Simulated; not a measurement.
## Electronic structure of CHClSiSn in real space

Input

```
basis:
  gaussian: {orbitals: def2-TZVPD}
crystal:
  periodic: [false, false, false]
  atoms:
    - symbol: C
      position_ang: [1.344332, 0.414747, 1.112176]
    - symbol: Cl
      position_ang: [-0.891033, -1.653828, 0.679565]
    - symbol: Si
      position_ang: [0.691904, -0.164435, -0.450896]
    - symbol: Sn
      position_ang: [0.875187, -1.022665, 2.563010]
    - symbol: H
      position_ang: [2.166242, 1.150010, 1.205006]
hamiltonian: {xc: {name: PBE0}}
output: {forces: true, orbitals: {seedname: orbitals}}
```

Launched as:

```sh
dft run input.yaml --threads 2 --pin off --max-ram 4350MiB --events-out events.jsonl --progress --plain --runs-dir runs
```

Geometry: PBE-D3(BJ)/def2-SVP; core potentials replace the inner electrons of Sn.

Level of theory: isolated molecule in a Gaussian basis; Kohn-Sham density functional theory, functional PBE0.

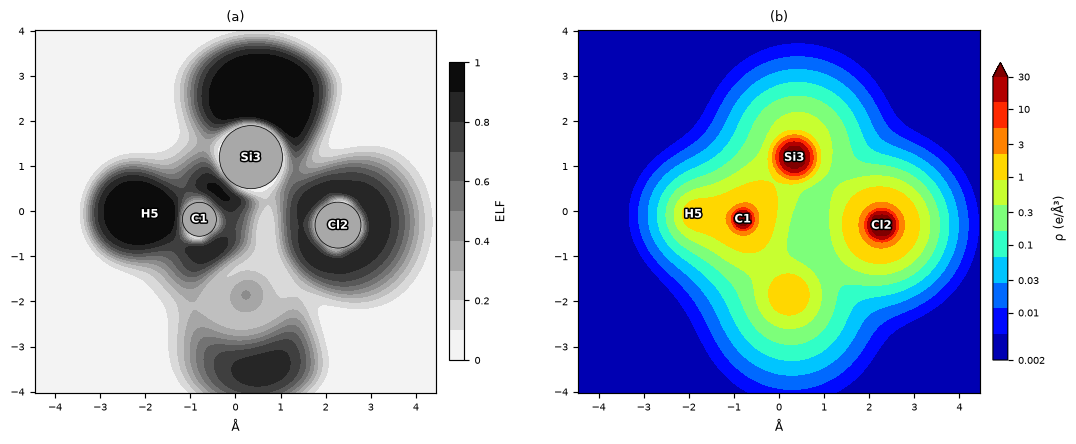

Figure 1. (a) ELF; (b) electron density on the plane of atoms Si3, C1 and H5. Grey discs cover the atomic cores in the ELF map.

Question: Read the bonding off the picture.

Answer: Atoms in the plane: C, Cl, Si and H.
C–Si (1.79 Å): the density is about 1 e/Å³ at the midpoint; the ELF peaks at about 0.90 between the atoms, as expected for localised, covalent bonding.
C–H (1.11 Å): the density is about 1.9 e/Å³ at the midpoint; the ELF climbs to about 1 towards the hydrogen, as it does in any bond to H; an ordinary covalent bond to hydrogen.
The ELF also peaks beside Cl2 and Si3, away from the bonds: lone-pair regions.

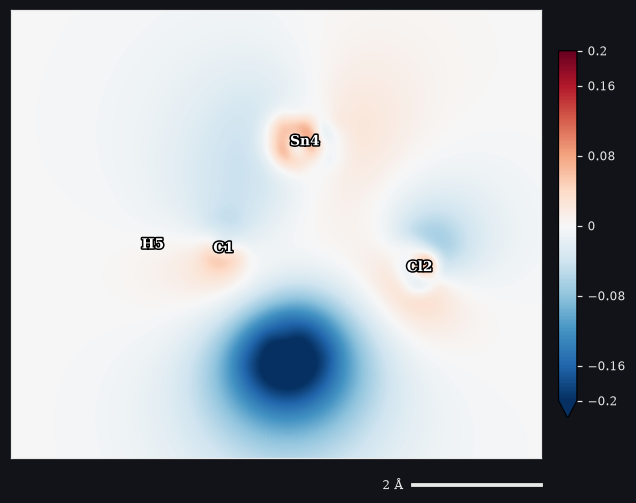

Figure 2. One frontier orbital on the plane of atoms Sn4, C1 and H5 (values in Å⁻³ᐟ²; the overall sign is arbitrary).

Question: Which orbital is it: HOMO or LUMO?

Answer: The LUMO, at −2.66 eV. Its weight (Hirshfeld) is mainly on Sn4 (about 65 %) and Si3 (about 25 %).

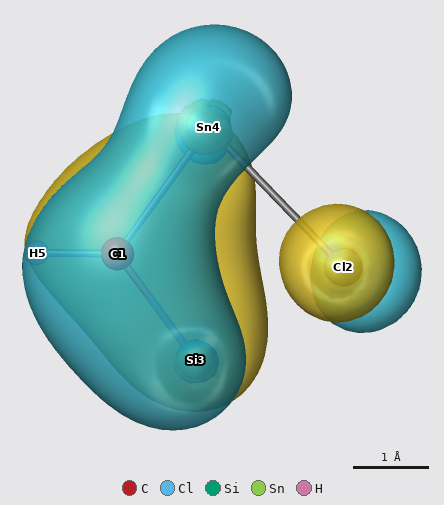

Figure 3. The HOMO−1 at ±0.08 Å⁻³ᐟ² (yellow and cyan are the two phases), seen at a tilt.

Question: Describe this orbital and give its energy.

Answer: By Hirshfeld shares it lies mainly on C1 (about 45 %), Si3 (about 25 %), Sn4 (about 20 %) and Cl2 (about 10 %). Its energy is −6.76 eV.

The run behind this (5 atoms in its input) took 5.1 s on 2 threads of Intel Xeon 6975P-C (Granite Rapids). The host was shared, so the time is rough. The program was a development build.
